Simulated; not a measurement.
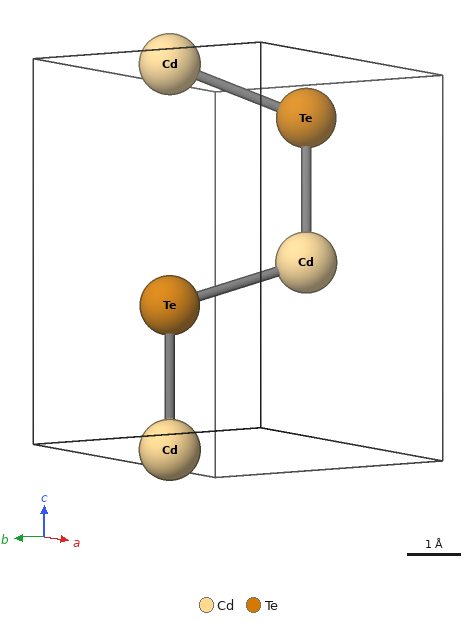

The structure as given in the input (ball-and-stick view of the cell of the calculation, seen at an oblique angle). An atom can appear more than once, as a periodic image. Near neighbours in the periodic cell (some may lie outside the picture): Cd has 4 Te at 2.81 to 2.82 Å; Te has 4 Cd at 2.81 to 2.82 Å.

# Single-point calculation of CdTe

System: CdTe (P6₃mc, 4 atoms in the cell).
Method: DFT, r2SCAN, plane waves, PAW.

The structure was built on a prototype by a generator. The run did not end well. The geometry comes from this level: r2SCAN (a point of a series of strains). It belongs to a series of runs on one base structure; here: hydrostatic strain -1.0%.

### Input file
```yaml
crystal:
  lattice:
    - [4.5877673047, 0.0, 0.0]
    - [-2.2938836523, 3.9731230325, 0.0]
    - [0.0, 0.0, 7.5203509955]
  atoms:
    - { symbol: Cd, position: [0.3333333333, 0.6666666667, 0.0002655695] }
    - { symbol: Cd, position: [0.6666666667, 0.3333333333, 0.5002655695] }
    - { symbol: Te, position: [0.3333333333, 0.6666666667, 0.3747344305] }
    - { symbol: Te, position: [0.6666666667, 0.3333333333, 0.8747344305] }
kpoints:
  mp_grid: { grid: [6, 6, 4] }
hamiltonian:
  xc: r2scan
scf:
  occupations: { method: fixed }
dielectric: {}
```

Machine: 2 threads of AMD EPYC (Zen 3), 1656 GiB of memory available, shared host.

Launch command:
```bash
dft run input.yaml --threads 2 --pin off --max-ram 29491MiB --backend cpu --events-out ev --progress --plain --runs-dir out
```

### The program's output
```
Engine: dft, x86_64-unknown-linux-gnu
Pseudopotentials: kind: paw
Pseudopotential: Cd, paw, valence charge 20, recommended cutoff 500 eV (meta_gga), Cd.paw
Pseudopotential: Te, paw, valence charge 16, recommended cutoff 500 eV (meta_gga), Te.paw
Functional definition: r2SCAN
  parameter k0 = 0.174
  parameter k1 = 0.065
  parameter a1 = 4.9479
  exchange = r2scan_x(k0 = k0, k1 = k1, a1 = a1)
  correlation = r2scan_c
Crystal: 4 atoms, lattice volume = 137.079 Å³
Basis set: ecut = 500 eV, 3465 PW (Γ), exchange–correlation on 144×144×240 points (64 copies of the dense FFT grid, shifted against one another)
Bands: 44, of which v1, the nominal top of the filled ones, is band 36 counted from 1 (35 counted from 0)
Symmetry: 12 space group operations
k-points: 47 of 144 (irreducible under 2 space group operations, time reversal used)
Non-local potential: Cd, projectors of the file, l = 0: 3, l = 1: 2, l = 2: 2, l = 3: 1
Non-local potential: Te, projectors of the file, l = 0: 2, l = 1: 2, l = 2: 2, l = 3: 2
PAW form: soft (Blöchl's): semilocal exchange-correlation on the pseudo side does not see the compensation charge
PAW frozen core: Cd, regenerated for the run's functional (the file was generated under x = pbe(κ = 0.804, μ = 0.2195149727645171), c = pbe(β = 0.06672455060314922))
PAW frozen core: Te, regenerated for the run's functional (the file was generated under x = pbe(κ = 0.804, μ = 0.2195149727645171), c = pbe(β = 0.06672455060314922))
PAW one-centre angular grid: Cd, 590 points (default); XC on 160 Gauss nodes
PAW one-centre angular grid: Te, 590 points (default); XC on 160 Gauss nodes
Initial density: superposition of atomic densities (neutral atoms: chi_scale 0, normalization atom), corrected by the library's trained network
Initial wavefunctions: pseudopotential atomic-orbital guess
Functional: x = r2scan, c = r2scan; τ floored in thin density (d = 2e-4 eV/Å³)
SCF iter   1: F=—  HF=-30528.236015 eV  |F-HF|=—  |Δ(HF+E_count)|=         —  Δρ=4.51e-3  dr2=1.71e-2  dr2_τ=2.16e-2  ethr=1.77e-3  ⟨swp⟩=5.0  Hψ=6572  notcnv=0  defer=276
preconditioner: auto → Resta (q_TF=auto, 2.451 Å⁻¹)  ε∞=3.5  [insulator: Δε(μ)=1.262 eV  Ē_g=12.048 eV  n_scr=34 (ndim 8)  ℏωp=19.0 eV  f_vac=0.190  ε∞_Penn≈3.5]
SCF iter   2: F=—  HF=-30528.248587 eV  |F-HF|=—  |Δ(HF+E_count)|=   1.26e-2  Δρ=2.43e-3  dr2=3.82e-3  dr2_τ=7.38e-4  ethr=2.37e-5  ⟨swp⟩=3.0  Hψ=3476  notcnv=0  defer=281
SCF iter   3: F=—  HF=-30528.250668 eV  |F-HF|=—  |Δ(HF+E_count)|=   2.08e-3  Δρ=6.39e-4  dr2=4.98e-4  dr2_τ=1.89e-5  ethr=5.31e-6  ⟨swp⟩=2.9  Hψ=3217  notcnv=0  defer=281
SCF iter   4: F=—  HF=-30528.250925 eV  |F-HF|=—  |Δ(HF+E_count)|=   2.57e-4  Δρ=1.30e-4  dr2=3.98e-5  dr2_τ=1.60e-6  ethr=6.91e-7  ⟨swp⟩=2.0  Hψ=2870  notcnv=0  defer=281
SCF iter   5: F=—  HF=-30528.250945 eV  |F-HF|=—  |Δ(HF+E_count)|=   1.95e-5  Δρ=5.52e-5  dr2=5.23e-6  dr2_τ=1.57e-7  ethr=5.52e-8  ⟨swp⟩=2.0  Hψ=3245  notcnv=0  defer=189
SCF iter   6: F=—  HF=-30528.250896 eV  |F-HF|=—  |Δ(HF+E_count)|=   4.84e-5  Δρ=1.04e-5  dr2=2.34e-7  dr2_τ=3.21e-9  ethr=7.26e-9  ⟨swp⟩=2.0  Hψ=2775  notcnv=0  defer=143
SCF iter   7: F=—  HF=-30528.250896 eV  |F-HF|=—  |Δ(HF+E_count)|=   2.25e-7  Δρ=3.06e-6  dr2=1.11e-8  dr2_τ=4.77e-10  ethr=3.25e-10  ⟨swp⟩=2.0  Hψ=3245  notcnv=0  defer=142
SCF iter   8: F=—  HF=-30528.250896 eV  |F-HF|=—  |Δ(HF+E_count)|=  6.77e-10  Δρ=9.41e-7  dr2=1.21e-9  dr2_τ=4.20e-11  ethr=1.55e-11  ⟨swp⟩=2.0  Hψ=3245  notcnv=0  defer=143
SCF iter   9: F=-30528.250896 eV  HF=-30528.250896 eV  |F-HF|=2.18e-11  |Δ(HF+E_count)|=  2.98e-10  Δρ=2.10e-7  dr2=5.87e-11  dr2_τ=2.64e-12  ethr=1.00e-12  ⟨swp⟩=9.6  Hψ=10391  notcnv=0
SCF 1 converged in 9 iterations: F = -30528.250896 eV  dr2 = 5.87e-11
  greatest PAW one-centre occupation: 1.001 electrons in one spin orbital (limit 2), on the Cd atom at site 1 (counted from 0), in its partial waves of l = 1
DFPT response loops at Γ: preconditioner auto → none (the input reference at scf.mixing.eps_inf says where Resta's filter doesn't serve); β = 0.50; Broyden in place of MSR1
── the response to a field inside a basis, on 14×14×8 k-points: an SCF that follows is theirs, and a resumed run solves both again ──
Bands: 37, of which v1, the nominal top of the filled ones, is band 36 counted from 1 (35 counted from 0)
k-points: 224
Initial density: handed on by an earlier stage of this run
Initial wavefunctions: pseudopotential atomic-orbital guess (no wavefunctions were taken with the density)
Eigensolver: Dense (224 Hₖ)
SCF iter   1: F=—  HF=-30528.136391 eV  |F-HF|=—  |Δ(HF+E_count)|=         —  Δρ=2.42e-4  dr2=5.50e-5  dr2_τ=7.07e-6  ethr=1.00e-1
preconditioner: auto → Resta (q_TF=auto, 2.451 Å⁻¹)  ε∞=4.9  [insulator: Δε(μ)=1.444 eV  Ē_g=9.611 eV  n_scr=34 (ndim 8)  ℏωp=19.0 eV  f_vac=0.186  ε∞_Penn≈4.9]
SCF iter   2: F=—  HF=-30528.136419 eV  |F-HF|=—  |Δ(HF+E_count)|=   2.82e-5  Δρ=1.04e-4  dr2=1.30e-5  dr2_τ=1.08e-6  ethr=7.63e-8
SCF iter   3: F=—  HF=-30528.136428 eV  |F-HF|=—  |Δ(HF+E_count)|=   8.61e-6  Δρ=3.35e-5  dr2=2.37e-6  dr2_τ=6.15e-8  ethr=1.81e-8
SCF iter   4: F=—  HF=-30528.136428 eV  |F-HF|=—  |Δ(HF+E_count)|=   6.33e-7  Δρ=7.52e-6  dr2=1.42e-7  dr2_τ=3.29e-9  ethr=3.29e-9
SCF iter   5: F=-30528.136428 eV  HF=-30528.136428 eV  |F-HF|=6.37e-9  |Δ(HF+E_count)|=   5.37e-8  Δρ=2.59e-6  dr2=1.22e-8  dr2_τ=3.29e-10  ethr=1.97e-10
SCF 1 converged in 5 iterations: F = -30528.136428 eV  dr2 = 1.22e-8
DFPT response loops at Γ: mixed as the last ones told, above
Step cancelled. What follows is not a result of the run: it is the report of the run's own solve, on kpoints, which converged after 9 SCF iterations.
Free energy (F): -30528.250896 eV
Harris-Foulkes:  -30528.250896 eV  (|F-HF|=2.18e-11)
Internal energy: -30528.250896 eV  (E = F + TS)
E sigma→0 (E₀):  -30528.250896 eV
Fermi energy:    7.127809 eV
--- Per-component energies (eV) ---
  E_band       = -1660.281271
  E_kinetic    = 1371.740812
  E_local      = -10896.091429  (includes V_loc(G=0)·N_el)
  E_nonlocal   = -551.369409
  E_hartree    = 5494.603245
  E_xc         = -567.155960
  E_vxc        = -715.539737  (∫ρ·V_xc dr)
  E_paw        = -17585.868885  (= ΣΔE_a)
  E_vpaw       = -1906.682468  (= ΣTr[D̂ρ^β])
  E_aug_tail   = -0.000064  (compensation charges beyond the density's cutoff)
  E_vtau       = 48.454714  (kinetic-family band-sum trace: ∫τ·v_τ [+ j·A + Jᵃ·Aᵃ] dr)
  E_ewald      = -7793.549375
  E_core_change = -0.559830  (= ΣΔE_core)
  E_smearing   = -0.000000  (= −TS)
  E_closure    = 0.000000  (closes the sum)
  Σ components = -30528.250896   (vs F -30528.250896, Δ=0.00e0)
--- Band table (eV; the first three rows and the last of 47) ---
  k-point 0: bands = ["-97.8150", "-97.8150", "-57.9674", "-57.9673", "-57.9673", "-57.9673", "-57.9673", "-57.9673", "-29.6379", "-29.6378", "-29.6354", "-29.6354", "-29.6354", "-29.6354", "-29.6250", "-29.6250", "-29.6246", "-29.6246", "-4.3703", "-3.9691", "-1.4556", "-1.4493", "-1.4493", "-1.3991", "-1.3991", "-1.2006", "-1.2006", "-1.1689", "-1.1689", "-0.8086", "2.6638", "6.3280", "6.3280", "7.0585", "7.1278", "7.1278", "8.4379", "9.1872", "12.1023", "12.1023", "12.3399", "13.3197", "13.3197", "14.8438"]
  k-point 1: bands = ["-97.8151", "-97.8150", "-57.9674", "-57.9674", "-57.9673", "-57.9673", "-57.9673", "-57.9673", "-29.6378", "-29.6378", "-29.6354", "-29.6354", "-29.6354", "-29.6354", "-29.6249", "-29.6249", "-29.6246", "-29.6246", "-4.3094", "-4.0243", "-1.4431", "-1.4431", "-1.4102", "-1.4077", "-1.4077", "-1.1950", "-1.1950", "-1.1725", "-1.1725", "-0.9809", "3.1797", "5.9312", "6.4330", "6.4330", "6.9963", "6.9963", "9.3184", "9.3213", "12.1012", "12.2137", "12.2137", "13.0390", "13.0390", "14.3023"]
  k-point 2: bands = ["-97.8150", "-97.8150", "-57.9674", "-57.9674", "-57.9673", "-57.9673", "-57.9673", "-57.9673", "-29.6378", "-29.6378", "-29.6354", "-29.6354", "-29.6354", "-29.6354", "-29.6248", "-29.6248", "-29.6248", "-29.6248", "-4.1640", "-4.1640", "-1.4267", "-1.4267", "-1.4267", "-1.4267", "-1.2517", "-1.2517", "-1.1828", "-1.1828", "-1.1828", "-1.1828", "4.4114", "4.4114", "6.7017", "6.7017", "6.7017", "6.7017", "9.6037", "9.6037", "12.5538", "12.5538", "12.5538", "12.5538", "12.8213", "12.8213"]
  k-point 46: bands = ["-97.8150", "-97.8150", "-57.9674", "-57.9674", "-57.9673", "-57.9673", "-57.9673", "-57.9673", "-29.6376", "-29.6375", "-29.6356", "-29.6355", "-29.6352", "-29.6352", "-29.6248", "-29.6247", "-29.6246", "-29.6244", "-3.9513", "-3.8648", "-1.3821", "-1.3727", "-1.3249", "-1.3135", "-1.2272", "-1.2120", "-1.1854", "-1.1710", "-0.8460", "-0.6412", "2.8381", "3.2868", "4.7031", "5.1214", "5.6194", "5.9993", "10.2978", "10.9035", "11.7511", "12.1546", "12.7797", "13.9801", "14.7646", "15.0128"]
End of that report.
Error: SIGTERM received: cancelled by the caller after 951 completed visits to k-points in the stopped stage of the field's basis
```

### What the run reported

- outcome: stopped at the time limit
- space group (tolerance 0.01 Å): P6₃mc (186)
- wall time: 6.2 min (CPU time 12 min)
- peak memory: 3.7 GiB

### Diagnosis

The run was cut off by its time limit, so the output is incomplete.
